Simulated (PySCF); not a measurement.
# GaCl: the SCF solver's settings

The same problem is solved with other solver options, one edit a run.

Computed with PySCF 2.14.0. Level: method and basis as typed in the scripts.

4 further runs of the same task are left out: 4 that didn't finish.

### Step 1. Where the work starts

GaCl: 2 atoms, charge 0, spin multiplicity 1.

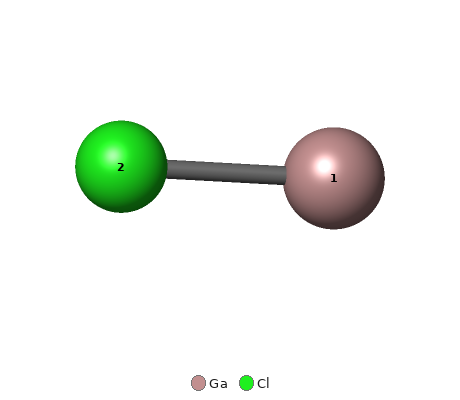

Start geometry, drawn with gallium pink, chlorine green; atoms are numbered from 1 in the order of the file.

### Step 2. The run that the others are compared with

The input, input.py:

```python
from pyscf import gto, scf, mp

mol = gto.M(
    atom='Ga 0 0 0; Cl 0 0 2.284',
    basis='sbkjc',
    ecp={'Ga': 'sbkjc', 'Cl': 'sbkjc'},
    charge=0,
    spin=0,
    verbose=4,
)
mf = scf.RHF(mol)
mf.kernel()
mp.MP2(mf, frozen=4).kernel()
mf.dip_moment()
print('orbital energies (hartree):', mf.mo_energy[..., max(0, mol.nelec[1]-3):mol.nelec[0]+3].round(4))
```

Started as:

```
$ python input.py
```

Its log is not repeated here.

In short: E(SCF) = -271.911170 Eh, 12 cycles, E(MP2) − E(SCF) = -0.27087 Eh, μ = 3.96 D (of the SCF density).

The bond length is a typed value, not an optimised one.

### Step 3. Convergence threshold 1e-05 hartree

Run 1 changes convergence threshold: default → 1e-05 hartree.

input.py, as its differences from that of step 2:

```diff
@@ -11,2 +11,3 @@
 mf = scf.RHF(mol)
+mf.conv_tol = 1e-05
 mf.kernel()
```

Started as:

```
$ python input.py
```

The log of the run:

```text
PySCF version 2.14.0

[INPUT] verbose = 4
[INPUT] num. atoms = 2
[INPUT] num. electrons = 28
[INPUT] charge = 0
[INPUT] spin (= nelec alpha-beta = 2S) = 0
[INPUT] symmetry False subgroup None
[INPUT] Mole.unit = angstrom
[INPUT] Symbol           X                Y                Z      unit          X                Y                Z       unit  Magmom
[INPUT]  1 Ga     0.000000000000   0.000000000000   0.000000000000 AA    0.000000000000   0.000000000000   0.000000000000 Bohr   0.0
[INPUT]  2 Cl     0.000000000000   0.000000000000   2.284000000000 AA    0.000000000000   0.000000000000   4.316134468507 Bohr   0.0

nuclear repulsion = 34.0582530670928
number of shells = 15
number of NR pGTOs = 78
number of NR cGTOs = 39
basis = sbkjc
ecp = {'Ga': 'sbkjc', 'Cl': 'sbkjc'}

******** <class 'pyscf.scf.hf.RHF'> ********
method = RHF
initial guess = minao
damping factor = 0
level_shift factor = 0
DIIS = <class 'pyscf.scf.diis.CDIIS'>
diis_start_cycle = 1
diis_space = 8
diis_damp = 0
SCF conv_tol = 1e-05
SCF conv_tol_grad = None
SCF max_cycles = 50
direct_scf = True
direct_scf_tol = 1e-13
Set gradient conv threshold to 0.00316228
Initial guess from minao.
init E= -262.051093711285
  HOMO = 0.30829014706969  LUMO = 0.311375118676825  gap/eV = 0.08395
cycle= 1 E= -240.773938170037  delta_E= 21.3  |g|= 14.6  |ddm|=    9
  HOMO = -1.4649057472654  LUMO = -1.3891100669936  gap/eV = 2.06251
cycle= 2 E= -235.410770220888  delta_E= 5.36  |g|= 14.5  |ddm|= 13.5
  HOMO = -0.410166620952265  LUMO = -0.0507215622087868  gap/eV = 9.78100
cycle= 3 E= -270.509206253977  delta_E= -35.1  |g|= 3.38  |ddm|=  9.6
  HOMO = -0.185501216062286  LUMO = -0.0382494694631814  gap/eV = 4.00692
cycle= 4 E= -267.138746241735  delta_E= 3.37  |g|=  3.2  |ddm|= 3.93
  HOMO = -0.383140557930117  LUMO = -0.0362069702687901  gap/eV = 9.44054
cycle= 5 E= -271.746307551064  delta_E= -4.61  |g|= 1.06  |ddm|= 3.14
  HOMO = -0.363797826159573  LUMO = 0.0380792800163208  gap/eV = 10.93563
cycle= 6 E= -271.908588640259  delta_E= -0.162  |g|= 0.051  |ddm|= 0.908
  HOMO = -0.359169786654806  LUMO = 0.0330516934559654  gap/eV = 10.67289
cycle= 7 E= -271.910901479178  delta_E= -0.00231  |g|= 0.0185  |ddm|= 0.161
  HOMO = -0.363157598237485  LUMO = 0.03292690392616  gap/eV = 10.77801
cycle= 8 E= -271.911158256012  delta_E= -0.000257  |g|= 0.0038  |ddm|= 0.0611
  HOMO = -0.361715301020326  LUMO = 0.0333887017693946  gap/eV = 10.75133
cycle= 9 E= -271.911168705943  delta_E= -1.04e-05  |g|= 0.000984  |ddm|= 0.00925
  HOMO = -0.361567848852246  LUMO = 0.0333342556438017  gap/eV = 10.74583
cycle= 10 E= -271.911169948986  delta_E= -1.24e-06  |g|= 0.000175  |ddm|= 0.0034
  HOMO = -0.361555991829452  LUMO = 0.0333423593312166  gap/eV = 10.74573
Extra cycle  E= -271.911169971863  delta_E= -2.29e-08  |g|= 7.19e-05  |ddm|= 0.000321
converged SCF energy = -271.911169971863

******** <class 'pyscf.mp.mp2.RMP2'> ********
nocc = 10, nmo = 35
frozen orbitals 4
E(RMP2) = -272.182046541393  E_corr = -0.270876569530072
E(SCS-RMP2) = -272.162143427979  E_corr = -0.250973456116459
E_corr(same-spin) = -0.085475108445724
E_corr(oppo-spin) = -0.185401461084348
Dipole moment(X, Y, Z, Debye): -0.00000, -0.00000, -3.96453
orbital energies (hartree): [-0.429  -0.429  -0.3616  0.0333  0.0333  0.119 ]
```

It took 0.74 s on 1 thread, shared host.

Outcome: E(SCF) = -271.911170 Eh (no change), 10 cycles, E(MP2) − E(SCF) = -0.27088 Eh, μ = 3.96 D (of the SCF density).

### Step 4. Initial guess hcore

Run 2 changes initial guess: minao → hcore.

input.py, as its differences from that of step 2:

```diff
@@ -11,2 +11,3 @@
 mf = scf.RHF(mol)
+mf.init_guess = 'hcore'
 mf.kernel()
```

Started as:

```
$ python input.py
```

The log of the run:

```text
PySCF version 2.14.0

[INPUT] verbose = 4
[INPUT] num. atoms = 2
[INPUT] num. electrons = 28
[INPUT] charge = 0
[INPUT] spin (= nelec alpha-beta = 2S) = 0
[INPUT] symmetry False subgroup None
[INPUT] Mole.unit = angstrom
[INPUT] Symbol           X                Y                Z      unit          X                Y                Z       unit  Magmom
[INPUT]  1 Ga     0.000000000000   0.000000000000   0.000000000000 AA    0.000000000000   0.000000000000   0.000000000000 Bohr   0.0
[INPUT]  2 Cl     0.000000000000   0.000000000000   2.284000000000 AA    0.000000000000   0.000000000000   4.316134468507 Bohr   0.0

nuclear repulsion = 34.0582530670928
number of shells = 15
number of NR pGTOs = 78
number of NR cGTOs = 39
basis = sbkjc
ecp = {'Ga': 'sbkjc', 'Cl': 'sbkjc'}

******** <class 'pyscf.scf.hf.RHF'> ********
method = RHF
initial guess = hcore
damping factor = 0
level_shift factor = 0
DIIS = <class 'pyscf.scf.diis.CDIIS'>
diis_start_cycle = 1
diis_space = 8
diis_damp = 0
SCF conv_tol = 1e-09
SCF conv_tol_grad = None
SCF max_cycles = 50
direct_scf = True
direct_scf_tol = 1e-13
Set gradient conv threshold to 3.16228e-05
Initial guess from hcore.

WARN: HOMO -14.4446428039718 == LUMO -14.4446428039718

init E= -203.790126760504
  HOMO = 1.85923383721631  LUMO = 1.89580904036268  gap/eV = 0.99526
cycle= 1 E= -118.270068243862  delta_E= 85.5  |g|=   19  |ddm|= 27.9
  HOMO = -6.32799867175283  LUMO = -6.26957830756518  gap/eV = 1.58970
cycle= 2 E= -204.308131368609  delta_E=  -86  |g|= 12.6  |ddm|= 27.7
  HOMO = -0.320485828578782  LUMO = -0.126202695861691  gap/eV = 5.28671
cycle= 3 E= -270.328667859029  delta_E=  -66  |g|= 1.91  |ddm|= 13.9
  HOMO = -0.0591749096064216  LUMO = 0.133627051262124  gap/eV = 5.24641
cycle= 4 E= -266.291822953433  delta_E= 4.04  |g|= 2.42  |ddm|= 4.99
  HOMO = -0.24346109435183  LUMO = 0.0336635708180441  gap/eV = 7.54095
cycle= 5 E= -271.712660769548  delta_E= -5.42  |g|= 0.607  |ddm|= 3.94
  HOMO = -0.340138036892044  LUMO = 0.0270720349629911  gap/eV = 9.99230
cycle= 6 E= -271.885139605399  delta_E= -0.172  |g|= 0.202  |ddm|= 0.981
  HOMO = -0.37138476914719  LUMO = 0.0241759736434649  gap/eV = 10.76376
cycle= 7 E= -271.91052444779  delta_E= -0.0254  |g|= 0.0281  |ddm|= 0.543
  HOMO = -0.361564076863479  LUMO = 0.0337881534826325  gap/eV = 10.75808
cycle= 8 E= -271.911129056828  delta_E= -0.000605  |g|= 0.00995  |ddm|= 0.0882
  HOMO = -0.361155823452402  LUMO = 0.0334354067362585  gap/eV = 10.73737
cycle= 9 E= -271.911165142227  delta_E= -3.61e-05  |g|= 0.00223  |ddm|= 0.0196
  HOMO = -0.361669216259433  LUMO = 0.0333242606207653  gap/eV = 10.74832
cycle= 10 E= -271.911169564496  delta_E= -4.42e-06  |g|= 0.000749  |ddm|= 0.00686
  HOMO = -0.361562775530397  LUMO = 0.0333524188240326  gap/eV = 10.74619
cycle= 11 E= -271.911169960391  delta_E= -3.96e-07  |g|= 0.000129  |ddm|= 0.00165
  HOMO = -0.361545292357014  LUMO = 0.0333498423692051  gap/eV = 10.74564
cycle= 12 E= -271.91116997683  delta_E= -1.64e-08  |g|= 2.52e-05  |ddm|= 0.000405
  HOMO = -0.361541428011154  LUMO = 0.033350348863218  gap/eV = 10.74555
cycle= 13 E= -271.911169977221  delta_E= -3.91e-10  |g|= 2.75e-06  |ddm|= 5.76e-05
  HOMO = -0.361541425775679  LUMO = 0.0333508275259047  gap/eV = 10.74557
Extra cycle  E= -271.911169977225  delta_E= -4.6e-12  |g|= 9.95e-07  |ddm|= 5.65e-06
converged SCF energy = -271.911169977225

******** <class 'pyscf.mp.mp2.RMP2'> ********
nocc = 10, nmo = 35
frozen orbitals 4
E(RMP2) = -272.182044875836  E_corr = -0.270874898610871
E(SCS-RMP2) = -272.162141998159  E_corr = -0.250972020933599
E_corr(same-spin) = -0.0854744508455157
E_corr(oppo-spin) = -0.185400447765356
Dipole moment(X, Y, Z, Debye):  0.00000, -0.00000, -3.96444
orbital energies (hartree): [-0.429  -0.429  -0.3615  0.0334  0.0334  0.119 ]
```

Run time: 0.76 s. Hardware: 1 thread, shared host.

Result: E(SCF) = -271.911170 Eh (no change), 13 cycles, E(MP2) − E(SCF) = -0.27087 Eh, μ = 3.96 D (of the SCF density).

### Step 5. DIIS space 2

Run 3 changes DIIS space: default → 2.

input.py, as its differences from that of step 2:

```diff
@@ -11,2 +11,3 @@
 mf = scf.RHF(mol)
+mf.diis_space = 2
 mf.kernel()
```

Started as:

```
$ python input.py
```

The log of the run:

```text
PySCF version 2.14.0

[INPUT] verbose = 4
[INPUT] num. atoms = 2
[INPUT] num. electrons = 28
[INPUT] charge = 0
[INPUT] spin (= nelec alpha-beta = 2S) = 0
[INPUT] symmetry False subgroup None
[INPUT] Mole.unit = angstrom
[INPUT] Symbol           X                Y                Z      unit          X                Y                Z       unit  Magmom
[INPUT]  1 Ga     0.000000000000   0.000000000000   0.000000000000 AA    0.000000000000   0.000000000000   0.000000000000 Bohr   0.0
[INPUT]  2 Cl     0.000000000000   0.000000000000   2.284000000000 AA    0.000000000000   0.000000000000   4.316134468507 Bohr   0.0

nuclear repulsion = 34.0582530670928
number of shells = 15
number of NR pGTOs = 78
number of NR cGTOs = 39
basis = sbkjc
ecp = {'Ga': 'sbkjc', 'Cl': 'sbkjc'}

******** <class 'pyscf.scf.hf.RHF'> ********
method = RHF
initial guess = minao
damping factor = 0
level_shift factor = 0
DIIS = <class 'pyscf.scf.diis.CDIIS'>
diis_start_cycle = 1
diis_space = 2
diis_damp = 0
SCF conv_tol = 1e-09
SCF conv_tol_grad = None
SCF max_cycles = 50
direct_scf = True
direct_scf_tol = 1e-13
Set gradient conv threshold to 3.16228e-05
Initial guess from minao.
init E= -262.051093711285
  HOMO = 0.30829014706969  LUMO = 0.311375118676825  gap/eV = 0.08395
cycle= 1 E= -240.773938170037  delta_E= 21.3  |g|= 14.6  |ddm|=    9
  HOMO = -1.4649057472654  LUMO = -1.3891100669936  gap/eV = 2.06251
cycle= 2 E= -235.410770220888  delta_E= 5.36  |g|= 14.5  |ddm|= 13.5
  HOMO = -0.410166620952265  LUMO = -0.0507215622087868  gap/eV = 9.78100
cycle= 3 E= -270.509206253977  delta_E= -35.1  |g|= 3.38  |ddm|=  9.6
  HOMO = -0.0764966835981311  LUMO = 0.0939517959214609  gap/eV = 4.63814
cycle= 4 E= -266.814157051164  delta_E=  3.7  |g|= 2.82  |ddm|= 4.38
  HOMO = -0.225136107113785  LUMO = 0.0689036305059492  gap/eV = 8.00123
cycle= 5 E= -271.349207616326  delta_E= -4.54  |g|= 1.32  |ddm|= 4.43
  HOMO = -0.303475024177478  LUMO = 0.013366778299747  gap/eV = 8.62170
cycle= 6 E= -271.847825853615  delta_E= -0.499  |g|= 0.783  |ddm|= 1.94
  HOMO = -0.291943029221135  LUMO = 0.0143994291967298  gap/eV = 8.33600
cycle= 7 E= -271.893904682348  delta_E= -0.0461  |g|= 0.233  |ddm|= 0.672
  HOMO = -0.365153833878997  LUMO = 0.0344315985449354  gap/eV = 10.87327
cycle= 8 E= -271.90968420221  delta_E= -0.0158  |g|= 0.0668  |ddm|= 0.293
  HOMO = -0.360721412191696  LUMO = 0.0317748290489418  gap/eV = 10.68037
cycle= 9 E= -271.910916175198  delta_E= -0.00123  |g|= 0.0444  |ddm|= 0.11
  HOMO = -0.360797622766546  LUMO = 0.0328988162053119  gap/eV = 10.71303
cycle= 10 E= -271.911122308463  delta_E= -0.000206  |g|= 0.0106  |ddm|= 0.0218
  HOMO = -0.361886823974843  LUMO = 0.0333420910794698  gap/eV = 10.75473
cycle= 11 E= -271.91116106104  delta_E= -3.88e-05  |g|= 0.00309  |ddm|= 0.0152
  HOMO = -0.361573340278661  LUMO = 0.0332702273024846  gap/eV = 10.74424
cycle= 12 E= -271.911168209853  delta_E= -7.15e-06  |g|= 0.00121  |ddm|= 0.00748
  HOMO = -0.361632021472797  LUMO = 0.0333489800197363  gap/eV = 10.74798
cycle= 13 E= -271.91116968633  delta_E= -1.48e-06  |g|= 0.000511  |ddm|= 0.00323
  HOMO = -0.361554008531921  LUMO = 0.0333345349371861  gap/eV = 10.74546
cycle= 14 E= -271.911169932577  delta_E= -2.46e-07  |g|= 0.000212  |ddm|= 0.00141
  HOMO = -0.361559132664254  LUMO = 0.0333506259614029  gap/eV = 10.74604
cycle= 15 E= -271.911169966754  delta_E= -3.42e-08  |g|= 0.000119  |ddm|= 0.000416
  HOMO = -0.361550141270434  LUMO = 0.0333480581231637  gap/eV = 10.74573
cycle= 16 E= -271.91116997385  delta_E= -7.1e-09  |g|= 5.96e-05  |ddm|= 0.000167
  HOMO = -0.361545446728535  LUMO = 0.0333497888031179  gap/eV = 10.74565
cycle= 17 E= -271.911169976266  delta_E= -2.42e-09  |g|= 2.98e-05  |ddm|= 0.0001
  HOMO = -0.361543882840816  LUMO = 0.0333501776264122  gap/eV = 10.74561
cycle= 18 E= -271.911169976972  delta_E= -7.07e-10  |g|= 1.59e-05  |ddm|= 5.51e-05
  HOMO = -0.361542248483766  LUMO = 0.033350682957665  gap/eV = 10.74558
Extra cycle  E= -271.911169977165  delta_E= -1.92e-10  |g|= 9.95e-06  |ddm|= 3.04e-05
converged SCF energy = -271.911169977165

******** <class 'pyscf.mp.mp2.RMP2'> ********
nocc = 10, nmo = 35
frozen orbitals 4
E(RMP2) = -272.182045240087  E_corr = -0.270875262922524
E(SCS-RMP2) = -272.162142313958  E_corr = -0.250972336793015
E_corr(same-spin) = -0.0854745908238611
E_corr(oppo-spin) = -0.185400672098663
Dipole moment(X, Y, Z, Debye):  0.00000,  0.00000, -3.96450
orbital energies (hartree): [-0.429  -0.429  -0.3615  0.0334  0.0334  0.119 ]
```

It took 0.78 s on 1 thread, shared host.

Result: E(SCF) = -271.911170 Eh (no change), 18 cycles, E(MP2) − E(SCF) = -0.27088 Eh, μ = 3.96 D (of the SCF density).

### Step 6. Comparison

```csv
run,E(SCF) (hartree),from base (eV),cycles,gap (eV),SCF dipole (D),after the SCF
base,-271.911170,0,12,10.75,3.96,"MP2 correlation -7.371 eV, core frozen"
convergence threshold 1e-05 hartree,-271.911170,0.0000,10,10.75,3.96,"MP2 correlation -7.371 eV, core frozen"
initial guess hcore,-271.911170,0.0000,13,10.75,3.96,"MP2 correlation -7.371 eV, core frozen"
DIIS space 2,-271.911170,0.0000,18,10.75,3.96,"MP2 correlation -7.371 eV, core frozen"
```

Wall time on 1 thread, shared host, start-up included: base 0.8 s; convergence threshold 1e-05 hartree 0.74 s; initial guess hcore 0.76 s; DIIS space 2 0.78 s.

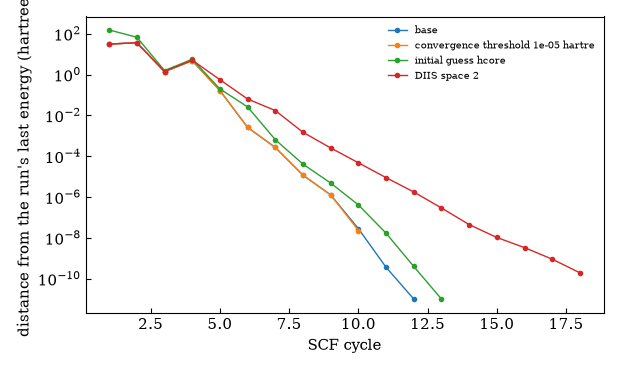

Convergence of the SCF energy, run by run.

**Reading.** With convergence threshold 1e-05 hartree or initial guess hcore or DIIS space 2 the SCF ends at the base energy. The base needs 12 cycles and the run with DIIS space 2 needs 18.
